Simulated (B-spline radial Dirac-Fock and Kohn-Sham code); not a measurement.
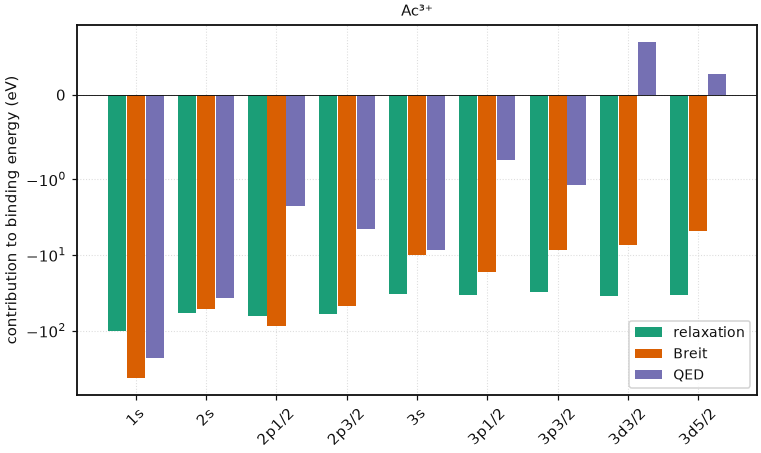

Fig. 1. Bars give the relaxation, Breit and QED contributions (eV) to the binding energies of the deepest subshells, counted from the Koopmans value, on an axis that is logarithmic beyond ±1 eV. Species: Ac³⁺ in the configuration [Rn], inside a Watson sphere of charge −3 and radius 2 Å that stands in for a crystal. The calculation used Dirac–Fock ΔSCF (average of configuration, Fermi nucleus, Breit and QED terms, no correlation) (a B-spline radial code).

For 1s (bound by 106.76 keV) relaxation contributes −100 eV, the Breit interaction −428 eV and QED −228 eV, so Breit is the largest correction there. For 3d5/2 the three are −33.9 eV, −4.8 eV and 0.25 eV. Relaxation is largest in size for 1s.
